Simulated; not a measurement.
```sh
dft run in.yaml --threads 2 --pin off --events-out ev --progress --plain --max-ram 4352MiB
```

```yaml
crystal:
  periodic: [false, false, false]
  atoms:
    - {symbol: S, position_ang: [-1.659954, -0.196415, -0.087209]}
    - {symbol: C, position_ang: [-0.040885, 0.177977, 0.598125]}
    - {symbol: Se, position_ang: [1.460845, -0.950755, 0.051685]}
    - {symbol: H, position_ang: [-1.375461, 0.139706, -1.354885]}
    - {symbol: H, position_ang: [-0.129305, 0.021672, 1.673297]}
    - {symbol: H, position_ang: [0.224916, 1.218988, 0.431894]}
    - {symbol: H, position_ang: [1.519844, -0.411183, -1.312897]}
basis:
  gaussian: {orbitals: def2-TZVPP}
hamiltonian: {xc: {name: B3LYP}, dispersion: d4}
```

What structure does this define?

It has 7 atoms: 1 carbon, 4 hydrogen, 1 sulfur and 1 selenium (CH₄SSe). SMILES: `SC[SeH]`. It has no ring. Among its groups: thiol. This geometry has C1 symmetry. Coordination: 1 S bent; 1 C tetrahedral; 1 Se bent.

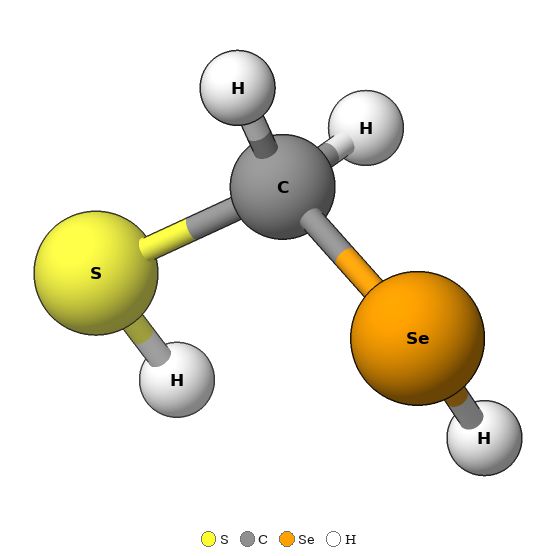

Run time: a run of the B3LYP-D4/def2-TZVPP calculation behind this (7 atoms in its input) took 4.2 s of wall time on 2 threads of Intel Xeon Platinum 8259CL. The host was shared, so the time is rough. The program was a development build.
